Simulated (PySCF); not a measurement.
## Geometry relaxation, with input and output: SiCl₄ (charge +1)

The run: geometry relaxation of SiCl₄, charge +1, multiplicity 2. Method and program: PBE0-D3(BJ)/def2-SVP geometry optimisation, gas phase (PySCF 2.14.0).

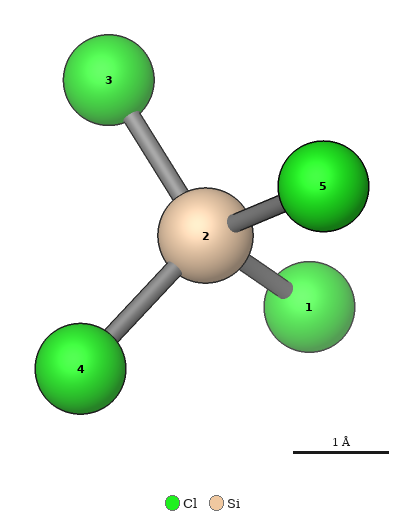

The structure as given in the input (ball-and-stick view, seen at a tilt; atoms are numbered from 1 in the order of the input). Bond lengths as drawn: Cl–Si 2.03 Å.

## The input
```
{"job": {"xc": "PBE0", "basis": "def2-SVP", "d3": "d3bj", "grid": 1, "kind": "geom"}, "charge": 1, "multiplicity": 2}
Cl    -1.157194    -1.169622    -1.189544
Si     0.007516     0.002718    -0.013055
Cl    -0.707556     1.899647    -0.023517
Cl    -0.011740    -0.711589     1.884986
Cl     1.906686    -0.008626    -0.725996
```

The first line tells a small driver script what to run in PySCF; the rest is the geometry in Å.

Launched with:
```bash
OMP_NUM_THREADS=1 python <driver script> task.json out
```

## The program's output
```
step   0  E = -2128.68942047  max force = 0.002304
step   1  E = -2128.68962210  max force = 0.002078
step   2  E = -2128.68997235  max force = 0.001484
step   3  E = -2128.68983978  max force = 0.004096
step   4  E = -2128.69053736  max force = 0.006527
step   5  E = -2128.69139859  max force = 0.011545
step   6  E = -2128.69264459  max force = 0.014841
step   7  E = -2128.69444718  max force = 0.016169
step   8  E = -2128.69649057  max force = 0.014171
step   9  E = -2128.69480045  max force = 0.014295
step  10  E = -2128.69811153  max force = 0.001033
step  11  E = -2128.69811747  max force = 0.000300
optimisation converged
```

## Trajectory as extended XYZ (Å, eV, eV/Å), 12 frames, from step=0 to step=11
```
5
Properties=species:S:1:pos:R:3:forces:R:3 step=0 energy=-57924.58954
Cl   -1.1572   -1.1696   -1.1895    0.0661  -0.1031   0.0247
Si    0.0075    0.0027   -0.0131    0.0017  -0.0138  -0.0052
Cl   -0.7076    1.8997   -0.0235    0.0815   0.0636   0.0739
Cl   -0.0117   -0.7116    1.8850   -0.1185   0.0063   0.0171
Cl    1.9067   -0.0086   -0.7260   -0.0308   0.0471  -0.1105
5
Properties=species:S:1:pos:R:3:forces:R:3 step=1 energy=-57924.59502
Cl   -1.0925   -1.2583   -1.1613   -0.0751   0.0770  -0.0331
Si    0.0070    0.0026   -0.0132   -0.0001   0.0063   0.0057
Cl   -0.6236    1.9308    0.0457   -0.0784  -0.0278  -0.0668
Cl   -0.1201   -0.6986    1.8868    0.1069  -0.0177   0.0091
Cl    1.8668    0.0361   -0.8252    0.0466  -0.0378   0.0851
5
Properties=species:S:1:pos:R:3:forces:R:3 step=2 energy=-57924.60455
Cl   -1.4004   -1.1250   -0.9355   -0.0420  -0.0309  -0.0227
Si    0.0131    0.0100   -0.0215    0.0572   0.0763  -0.0724
Cl   -0.6129    1.9036    0.3495    0.0106  -0.0043   0.0235
Cl    0.3978   -0.8669    1.7701    0.0024  -0.0467   0.0592
Cl    1.6393    0.0910   -1.2295   -0.0282   0.0055   0.0125
5
Properties=species:S:1:pos:R:3:forces:R:3 step=3 energy=-57924.60095
Cl   -1.7483   -0.6564   -0.7559   -0.0029  -0.1403   0.0139
Si    0.0296    0.0361   -0.0330    0.1214   0.2106  -0.0896
Cl   -0.2360    1.8507    0.8201    0.0817  -0.0714   0.0292
Cl    0.5892   -1.2978    1.4123   -0.1128  -0.0195   0.0235
Cl    1.4006    0.0802   -1.5099   -0.0874   0.0206   0.0232
5
Properties=species:S:1:pos:R:3:forces:R:3 step=4 energy=-57924.61993
Cl   -1.7479   -0.6675   -0.7324   -0.0059  -0.1621   0.0969
Si    0.0423    0.0642   -0.0491    0.2133   0.3356  -0.1213
Cl   -0.2287    1.8466    0.8449    0.0052  -0.0711   0.0242
Cl    0.5646   -1.3175    1.3856   -0.1646  -0.0911  -0.0054
Cl    1.4047    0.0870   -1.5154   -0.0480  -0.0112   0.0056
5
Properties=species:S:1:pos:R:3:forces:R:3 step=5 energy=-57924.64337
Cl   -1.7322   -0.6922   -0.7089   -0.1145  -0.2096   0.0901
Si    0.0529    0.0818   -0.0565    0.3495   0.5937  -0.1653
Cl   -0.2244    1.8540    0.8521   -0.0042  -0.1452  -0.0605
Cl    0.5290   -1.3218    1.3738   -0.1389  -0.2228   0.0416
Cl    1.4096    0.0910   -1.5268   -0.0918  -0.0161   0.0942
5
Properties=species:S:1:pos:R:3:forces:R:3 step=6 energy=-57924.67727
Cl   -1.7180   -0.7167   -0.6783   -0.1565  -0.2696   0.1008
Si    0.0657    0.1032   -0.0624    0.4053   0.7631  -0.1407
Cl   -0.2237    1.8657    0.8506    0.0113  -0.1912  -0.1132
Cl    0.4937   -1.3356    1.3558   -0.1661  -0.2932   0.0444
Cl    1.4173    0.0963   -1.5319   -0.0941  -0.0092   0.1088
5
Properties=species:S:1:pos:R:3:forces:R:3 step=7 energy=-57924.72632
Cl   -1.7001   -0.7473   -0.6395   -0.1708  -0.3191   0.1158
Si    0.0801    0.1286   -0.0674    0.4385   0.8314  -0.1417
Cl   -0.2218    1.8816    0.8449    0.0294  -0.1969  -0.1230
Cl    0.4501   -1.3549    1.3314   -0.2061  -0.3212   0.0431
Cl    1.4266    0.1047   -1.5357   -0.0910   0.0057   0.1058
5
Properties=species:S:1:pos:R:3:forces:R:3 step=8 energy=-57924.78192
Cl   -1.6772   -0.7847   -0.5937   -0.1796  -0.3011   0.0952
Si    0.0960    0.1563   -0.0730    0.4116   0.7287  -0.1500
Cl   -0.2169    1.8997    0.8385    0.0351  -0.1547  -0.1003
Cl    0.3965   -1.3753    1.3025   -0.1862  -0.2970   0.0586
Cl    1.4366    0.1166   -1.5407   -0.0809   0.0241   0.0966
5
Properties=species:S:1:pos:R:3:forces:R:3 step=9 energy=-57924.73593
Cl   -1.6028   -0.8949   -0.4550   -0.7134   0.2417  -0.6771
Si    0.1398    0.2286   -0.0890   -0.0386  -0.1730  -0.0151
Cl   -0.1967    1.9476    0.8182   -0.0040   0.0813   0.0510
Cl    0.2315   -1.4264    1.2138    0.7351  -0.1775   0.6554
Cl    1.4632    0.1577   -1.5542    0.0208   0.0274  -0.0141
5
Properties=species:S:1:pos:R:3:forces:R:3 step=10 energy=-57924.82603
Cl   -1.6536   -0.8447   -0.5292   -0.0039   0.0029  -0.0077
Si    0.1211    0.1972   -0.0802    0.0028  -0.0531  -0.0094
Cl   -0.2015    1.9279    0.8199   -0.0150   0.0370   0.0420
Cl    0.3186   -1.4139    1.2678    0.0007   0.0123  -0.0109
Cl    1.4504    0.1463   -1.5446    0.0154   0.0008  -0.0141
5
Properties=species:S:1:pos:R:3:forces:R:3 step=11 energy=-57924.82619
Cl   -1.6540   -0.8444   -0.5300   -0.0041   0.0013  -0.0071
Si    0.1209    0.1969   -0.0810    0.0095  -0.0084  -0.0036
Cl   -0.2022    1.9277    0.8223   -0.0056   0.0013   0.0154
Cl    0.3192   -1.4121    1.2679   -0.0008  -0.0009  -0.0049
Cl    1.4510    0.1446   -1.5455    0.0010   0.0066   0.0002
```

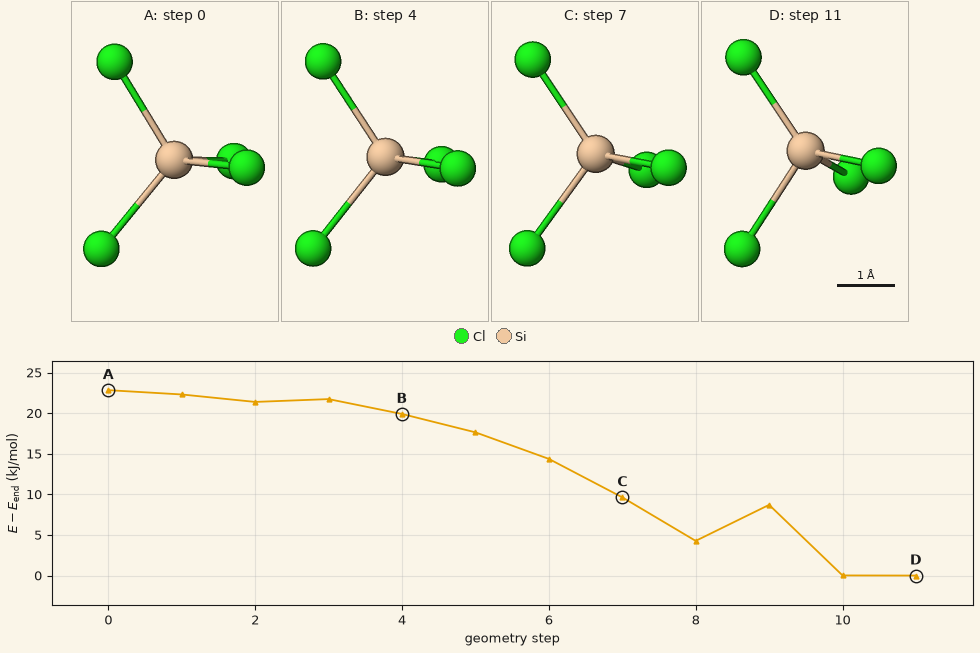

Frames of the relaxation (ball-and-stick view, seen at a tilt) above the curves, on which the letters mark them (steps are counted from 0).

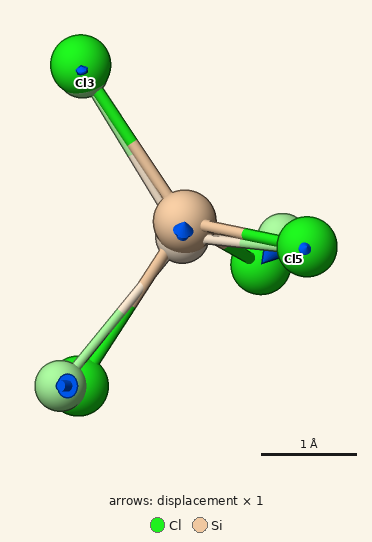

Start (faint) and end (solid) with the displacements as blue arrows, at true length (ball-and-stick view, seen at a tilt). The two geometries are laid on each other by the best rigid fit. The energy falls by 22.8 kJ/mol in 11 geometry steps. Largest force component: 0.12 eV/Å at the start, 0.015 eV/Å at the end. The largest moves after the best rigid fit, 0.35 Å, are those of Cl1 and Cl4. By element the largest moves are Cl 0.35 Å, Si 0.24 Å. Distances before and after: Cl1–Si2 2.029 → 2.106 Å, Si2–Cl3 2.027 → 1.979 Å. Among the angles that change: Cl1–Si2–Cl4 109.5° → 80.7°, Cl3–Si2–Cl5 109.5° → 118.1°, Cl1–Si2–Cl5 109.3° → 113.3°. (Atoms are counted from 1 in the order of the input.)

## Results in brief

```csv
quantity,value
outcome,converged
total energy,−2128.698117 hartree
⟨S²⟩,0.754
point group,C2v
hardware,"1 CPU thread, shared host"
wall time,79 s
peak memory,0.4 GiB
```

Hardware: one thread of Arm Neoverse V1. The machine was shared with other jobs.
